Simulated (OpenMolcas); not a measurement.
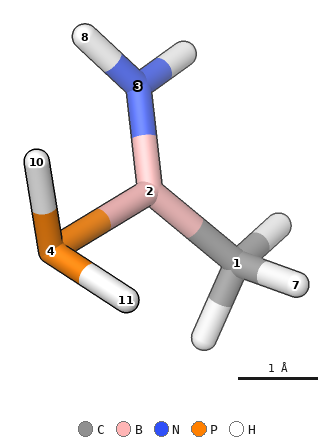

Fig. 1: The structure (stick view, seen at a tilt; atoms are numbered from 1 in the order of the input). Bond lengths as drawn: B–C 1.57 Å, B–N 1.39 Å, B–P 1.94 Å, C–H 1.09 to 1.10 Å, H–N 1.01 Å and H–P 1.42 Å.

# Run report: CH7BNP, excited-state calculation (part 1 of 3)

The run: excited-state calculation of CH7BNP. Method and program: CASPT2/ANO-RCC-VDZP, DKH2 (OpenMolcas 26.06).

The geometry comes from this level: PBE0-D4/def2-TZVP.

The input
```
* CH7BNP CASPT2

&GATEWAY
  Coord
  11
  bohr
  C     -2.06584860     1.74346132    -0.24188494
  B      0.00548021    -0.33977276     0.21146035
  N      0.80710203    -0.93711519     2.64826219
  P      1.26781726    -2.27693101    -2.62501856
  H     -3.59709368     1.04539649    -1.44318384
  H     -2.90450905     2.45532115     1.50856837
  H     -1.24646335     3.35728743    -1.24570746
  H      2.14313840    -2.22836505     3.04434879
  H      0.08182514    -0.09410836     4.19216843
  H      3.79305828    -2.63295541    -1.79297215
  H      1.83927044    -0.19974405    -4.21673487
  Basis = ANO-RCC-VDZP
  Group = NoSym
  RICD

&SEWARD

&RASSCF
  FileOrb = $CurrDir/step2.RasOrb
  Spin = 1
  Nactel = 2 0 0
  Inactive = 19
  Ras2 = 2
  CIRoot = 3 3 1
  LevShft = 0.1
  OrbListing = Nothing

&CASPT2
  XMultistate = all
  DWMS = 50
  DWType = 3
  IPEA = 0.25
  Imaginary = 0.2
```

Command:
```bash
export MOLCAS_MEM=1860
pymolcas step4.inp > step4.log
```

The program's output
```
--- Start Module: gateway ---

                                              &GATEWAY

                       available to each process: 1.9 GB of memory, 1 thread

++    Symmetry information:
      ---------------------

                    Character Table for C1

                             E
                    a        1  x, y, xy, Rz, z, xz, Ry, yz, Rx, I
--

++    Basis set information:
      ----------------------

      Basis set label: C.ANO-RCC...3S2P1D.

      Electronic valence basis set:
      ------------------
      Associated Effective Charge   6.000000 au
      Associated Actual Charge      6.000000 au
      Nuclear Model: Point charge

      Shell  nPrim  nBasis  Cartesian Spherical Contaminant
         s      14       3        X
         p       9       2        X
         d       4       1                 X

      Basis set label: B.ANO-RCC...3S2P1D.

      Electronic valence basis set:
      ------------------
      Associated Effective Charge   5.000000 au
      Associated Actual Charge      5.000000 au
      Nuclear Model: Point charge

      Shell  nPrim  nBasis  Cartesian Spherical Contaminant
         s      14       3        X
         p       9       2        X
         d       5       1                 X

      Basis set label: N.ANO-RCC...3S2P1D.

      Electronic valence basis set:
      ------------------
      Associated Effective Charge   7.000000 au
      Associated Actual Charge      7.000000 au
      Nuclear Model: Point charge

      Shell  nPrim  nBasis  Cartesian Spherical Contaminant
         s      14       3        X
         p       9       2        X
         d       4       1                 X

      Basis set label: P.ANO-RCC...4S3P1D.

      Electronic valence basis set:
      ------------------
      Associated Effective Charge  15.000000 au
      Associated Actual Charge     15.000000 au
      Nuclear Model: Point charge

      Shell  nPrim  nBasis  Cartesian Spherical Contaminant
         s      17       4        X
         p      12       3        X
         d       5       1                 X

      Basis set label: H.ANO-RCC...2S1P.

      Electronic valence basis set:
      ------------------
      Associated Effective Charge   1.000000 au
      Associated Actual Charge      1.000000 au
      Nuclear Model: Point charge

      Shell  nPrim  nBasis  Cartesian Spherical Contaminant
         s       8       2        X
         p       4       1        X
--

++    Molecular structure info:
      -------------------------

                    ************************************************
                    **** Cartesian Coordinates / bohr, angstrom ****
                    ************************************************

     Center  Label                x              y              z                     x              y              z
        1      C1              -2.065849       1.743461      -0.241885             -1.093200       0.922600      -0.128000
        2      B2               0.005480      -0.339773       0.211460              0.002900      -0.179800       0.111900
        3      N3               0.807102      -0.937115       2.648262              0.427100      -0.495900       1.401400
        4      P4               1.267817      -2.276931      -2.625019              0.670900      -1.204900      -1.389100
        5      H5              -3.597094       1.045396      -1.443184             -1.903500       0.553200      -0.763700
        6      H6              -2.904509       2.455321       1.508568             -1.537000       1.299300       0.798300
        7      H7              -1.246463       3.357287      -1.245707             -0.659600       1.776600      -0.659200
        8      H8               2.143138      -2.228365       3.044349              1.134100      -1.179200       1.611000
        9      H9               0.081825      -0.094108       4.192168              0.043300      -0.049800       2.218400
       10      H10              3.793058      -2.632955      -1.792972              2.007200      -1.393300      -0.948800
       11      H11              1.839270      -0.199744      -4.216735              0.973300      -0.105700      -2.231400

                    ***************************************
                    *    InterNuclear Distances / bohr    *
                    ***************************************

               1 C1            2 B2            3 N3            4 P4            5 H5            6 H6
    1 C1       0.000000
    2 B2       2.972506        0.000000
    3 N3       4.877734        2.633898        0.000000
    4 P4       5.740750        3.659466        5.460298        0.000000
    5 H5       2.067638        4.199414        6.329868        6.008490        0.000000
    6 H6       2.067410        4.238287        5.155927        7.542484        3.343711        0.000000
    7 H7       2.069659        4.166408        6.149961        6.322066        3.302923        3.338966
    8 H8       6.655096        4.020152        1.899791        5.736748        7.987849        7.055089
    9 H9       5.258326        3.989012        1.902717        7.255710        6.825695        4.755995
   10 H10      7.475673        4.860266        5.613944        2.682517        8.262383        9.035936
   11 H11      5.901308        4.794925        6.981209        2.678586        6.228725        7.895056

               7 H7            8 H8            9 H9           10 H10          11 H11
    7 H7       0.000000
    8 H8       7.816233        0.000000
    9 H9       6.576243        3.181439        0.000000
   10 H10      7.847247        5.126949        7.486047        0.000000
   11 H11      5.567875        7.545262        8.591241        3.951257        0.000000

                    *******************************************
                    *    InterNuclear Distances / angstrom    *
                    *******************************************

               1 C1            2 B2            3 N3            4 P4            5 H5            6 H6
    1 C1       0.000000
    2 B2       1.572982        0.000000
    3 N3       2.581186        1.393799        0.000000
    4 P4       3.037874        1.936506        2.889465        0.000000
    5 H5       1.094147        2.222234        3.349622        3.179556        0.000000
    6 H6       1.094026        2.242805        2.728399        3.991310        1.769416        0.000000
    7 H7       1.095216        2.204768        3.254419        3.345493        1.747832        1.766905
    8 H8       3.521725        2.127373        1.005326        3.035756        4.226988        3.733392
    9 H9       2.782586        2.110894        1.006875        3.839556        3.612002        2.516764
   10 H10      3.955956        2.571942        2.970771        1.419527        4.372265        4.781611
   11 H11      3.122838        2.537365        3.694296        1.417447        3.296099        4.177884

               7 H7            8 H8            9 H9           10 H10          11 H11
    7 H7       0.000000
    8 H8       4.136172        0.000000
    9 H9       3.479998        1.683545        0.000000
   10 H10      4.152584        2.713064        3.961446        0.000000
   11 H11      2.946392        3.992781        4.546289        2.090915        0.000000

                    **************************************
                    *    Valence Bond Angles / degree    *
                    **************************************
                          Atom centers                 Phi
                      2 B2       1 C1       5 H5       111.60
                      2 B2       1 C1       6 H6       113.26
                      2 B2       1 C1       7 H7       110.16
                      5 H5       1 C1       6 H6       107.92
                      5 H5       1 C1       7 H7       105.94
                      6 H6       1 C1       7 H7       107.62
                      1 C1       2 B2       3 N3       120.81
                      2 B2       3 N3       8 H8       124.13
                      2 B2       3 N3       9 H9       122.29
                      8 H8       3 N3       9 H9       113.58
                     10 H10      4 P4      11 H11       94.96

           ***************************************************************
           *              Valence Dihedral Angles / degree               *
           ***************************************************************
                    Atom centers                       Phi1     Phi2     Theta
           3 N3       2 B2       1 C1       5 H5        120.81   111.60  -128.56
           3 N3       2 B2       1 C1       6 H6        120.81   113.26    -6.53
           3 N3       2 B2       1 C1       7 H7        120.81   110.16   114.05
           1 C1       2 B2       3 N3       8 H8        120.81   124.13  -178.91
           1 C1       2 B2       3 N3       9 H9        120.81   122.29     1.08
--

            Nuclear Potential Energy            147.81987051 au

--- Stop Module: gateway /rc=_RC_ALL_IS_WELL_ ---
--- Module gateway spent 1 second ---

--- Start Module: seward ---

                                              &SEWARD

                       available to each process: 1.9 GB of memory, 1 thread

               SEWARD will generate:
                  Multipole Moment integrals up to order  2
                  Kinetic Energy integrals
                  Nuclear Attraction integrals (point charge)
                  One-Electron Hamiltonian integrals
                  Velocity integrals
                  Relativistic Douglas-Kroll-Hess integrals:
                    - Parametrization         : EXP
                    - DKH order of Hamiltonian: 2
                    - DKH order of Properties : 0
                         - multipole moment operators
                         - electric potential operators
                         - contact operators
                  Orbital angular momentum around (  0.3458  -0.8629  -0.5963 )
                  Velocity quadrupole around (  0.3458  -0.8629  -0.5963 )
                  Atomic mean-field integrals
                  RI decomposed two-electron repulsion integrals stored Cholesky style
                   - acCD auxiliary basis
                   - CD Threshold:   1.00E-04

                   Integrals are discarded if absolute value <: 1.00E-14
                   Integral cutoff threshold is set to       <: 1.00E-16

            Nuclear Potential Energy            147.81987051 au

      Basis set specifications :
      Symmetry species         a
      Basis functions           95

--- Stop Module: seward /rc=_RC_ALL_IS_WELL_ ---
--- Module seward spent 3 seconds ---

--- Start Module: rasscf ---

                                              &RASSCF

                       available to each process: 1.9 GB of memory, 1 thread

      Header of the ONEINT file:
      --------------------------

      OrdInt status: non-squared

      Cartesian coordinates in angstrom:
      -----------------------------------------------------
      No.  Label        X            Y            Z
      -----------------------------------------------------
       1   C1        -1.09320000   0.92260000  -0.12800000
       2   B2         0.00290000  -0.17980000   0.11190000
       3   N3         0.42710000  -0.49590000   1.40140000
       4   P4         0.67090000  -1.20490000  -1.38910000
       5   H5        -1.90350000   0.55320000  -0.76370000
       6   H6        -1.53700000   1.29930000   0.79830000
       7   H7        -0.65960000   1.77660000  -0.65920000
       8   H8         1.13410000  -1.17920000   1.61100000
       9   H9         0.04330000  -0.04980000   2.21840000
      10   H10        2.00720000  -1.39330000  -0.94880000
      11   H11        0.97330000  -0.10570000  -2.23140000
      -----------------------------------------------------
      Nuclear repulsion energy =  147.81987051

++    Wave function specifications:
      -----------------------------

      Number of closed shell electrons          38
      Number of electrons in active shells       2
      Max number of holes in RAS1 space          0
      Max nr of electrons in RAS3 space          0
      Number of inactive orbitals               19
      Number of active orbitals                  2
      Number of secondary orbitals              74
      Spin quantum number                      0.0
      State symmetry                             1
--

++    Orbital specifications:
      -----------------------

      Symmetry species                           1
                                                 a
      Frozen orbitals                            0
      Inactive orbitals                         19
      Active orbitals                            2
      RAS1 orbitals                              0
      RAS2 orbitals                              2
      RAS3 orbitals                              0
      Secondary orbitals                        74
      Deleted orbitals                           0
      Number of basis functions                 95
--

++    CI expansion specifications:
      ----------------------------

      Number of CSFs                             3
      Number of spin combinations                3
      Number of determinants                     4
      Number of root(s) required                 3
      Root chosen for geometry opt.              3
      CI roots used                              1     2     3
      weights                                0.333 0.333 0.333
      highest root included in the CI            3
      max. size of the explicit Hamiltonian      3
--

++    Optimization specifications:
      ----------------------------

      RASSCF algorithm: LK RI/DF
      Maximum number of macro iterations       200
      Maximum number of SX iterations          100
      Threshold for RASSCF energy            1.000E-08
      Threshold for max MO rotation          1.000E-01
      Threshold for max BLB element          1.000E-04
      Level shift parameter                  1.000E-01
      Make Quasi-Newton update
--

      The MO-coefficients are taken from the file:
      step2.RasOrb
      Title: RASSCF average (pseudo-natural) orbitals

      Total molecular charge    0.00

      ************************************************************************************************************************
      *                                            Wave function control section                                             *
      ************************************************************************************************************************

                                         RASSCF iterations: Energy and convergence statistics
                                         ----------------------------------------------------
```

Time and hardware: the OpenMolcas run behind this (11 atoms in its input) needed 13 s on one thread of AMD EPYC 7R43 (Zen 3). The host was shared with other jobs.
